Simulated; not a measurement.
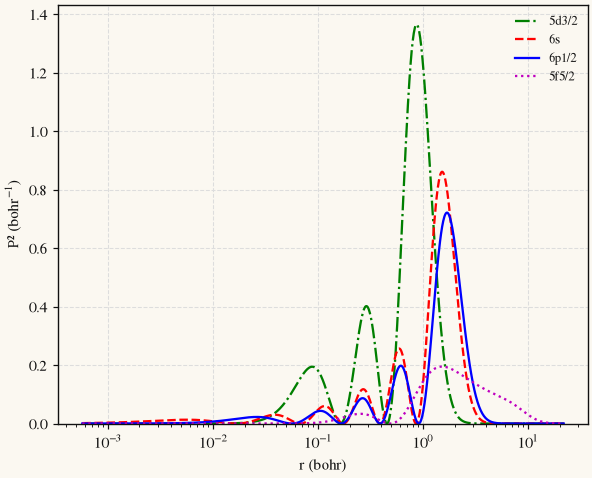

System: the radium ion Ra⁺, configuration [Rn] 5f1 (5f5/2: 1). Method: Dirac Kohn-Sham, LDA (Slater exchange, Perdew-Wang correlation), spin-unpolarised, spherical densities, point nucleus; computed with the in-house radial solver.

```
Z 88
configuration [Rn] 5f1
relativity Dirac
functional lda,pw
spin unpolarised
j_filling energy
nucleus point
c 137.035999084
```

The plot shows the radial probability densities P² (large components) of 6s, 6p1/2, 5f5/2 and 5d3/2.

Question: What does the plot show?

Answer: 5d3/2: outer maximum at 0.868 bohr, ⟨r⟩ = 0.980 bohr, 2 nodes, eigenvalue −76.9 eV; 6s: outer maximum at 1.52 bohr, ⟨r⟩ = 1.68 bohr, 5 nodes, eigenvalue −40.0 eV; 6p1/2: outer maximum at 1.69 bohr, ⟨r⟩ = 1.92 bohr, 4 nodes, eigenvalue −26.1 eV; 5f5/2: outer maximum at 1.52 bohr, ⟨r⟩ = 4.66 bohr, 1 node, eigenvalue −2.37 eV.

Timing: the run behind this needed 0.33 s of wall time on one thread (processor not recorded).
